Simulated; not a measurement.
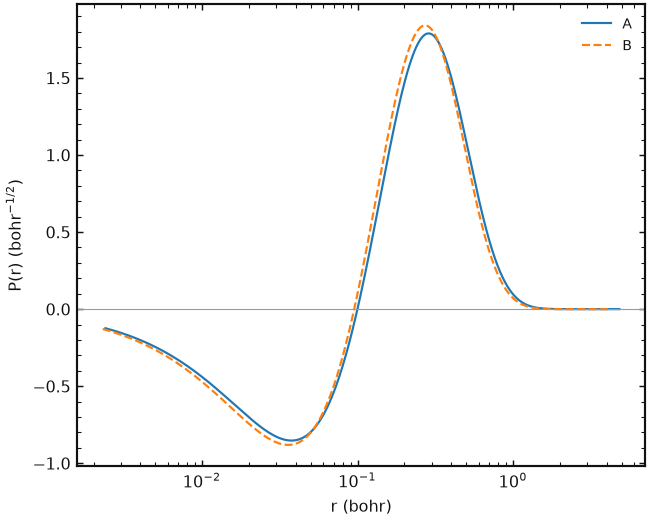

Two nuclei with the same 18 electrons, [Ar], were computed: Sc³⁺; Ti⁴⁺. Level of theory: non-relativistic Kohn-Sham, LB94 model potential, spin-polarised, spherical densities, point nucleus. Computed with the in-house radial solver.

The plot shows P(r) = r R(r) of the 2s up orbital in both runs.

### Which curve belongs to which run?

A is Sc³⁺ (⟨r⟩ = 0.345 bohr, eigenvalue −524.5 eV); B is Ti⁴⁺ (⟨r⟩ = 0.326 bohr, eigenvalue −609.8 eV). The larger nuclear charge pulls the orbital in.

Run times: of two timed runs behind this, the shorter took 2.9 s of wall time and the longer 3 s, on one thread (processor not recorded).
